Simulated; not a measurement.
# Band structure of 1T-HfS₂ 5 layers in an electric field

1T-HfS₂ 5 layers; a = 3.608 Å in the plane. Calculated with the PBE functional (a plane-wave cutoff of 420 eV and 18 × 18 × 1 k-points). The field stands at right angles to the layer. Each panel has its zero at its own valence-band top.

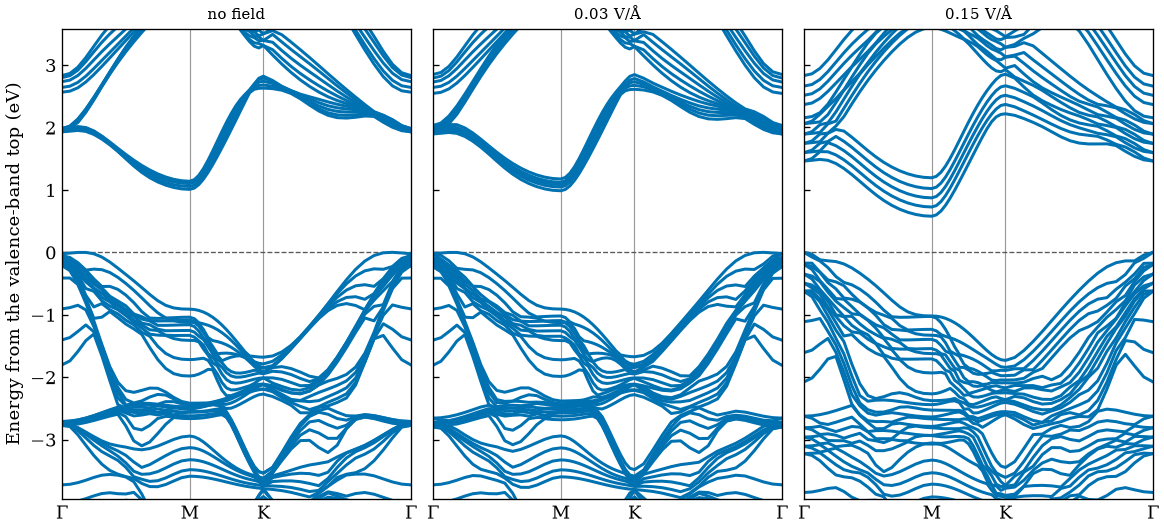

| field | gap on the path (eV) | smallest vertical gap (eV) | valence top | conduction bottom |
| --- | --- | --- | --- | --- |
| no field | 1.01 | 1.84 | between Γ and K (about 13 % of the way from Γ) | M |
| 0.03 V/Å | 0.99 | 1.80 | between Γ and K (about 13 % of the way from Γ) | M |
| 0.15 V/Å | 0.58 | 1.46 | Γ | M |

The gap on this path is largest with no field, 1.01 eV, and smallest with 0.15 V/Å, 0.58 eV. Gaps from PBE tend to fall short of measured ones, often by a third or more. Spin–orbit coupling is left out.

Wall times of the underlying runs (PBE-D3(BJ), HfS2, 15 atoms, k-mesh 18×18×1, cutoff 420 eV), all on 4 threads of Arm Neoverse V1, shared host:

| run | runs | wall time |
| --- | --- | --- |
| SCF, bands and DOS | 1 | 3.4 min |
| SCF and bands | 2 | 3.3 min each |
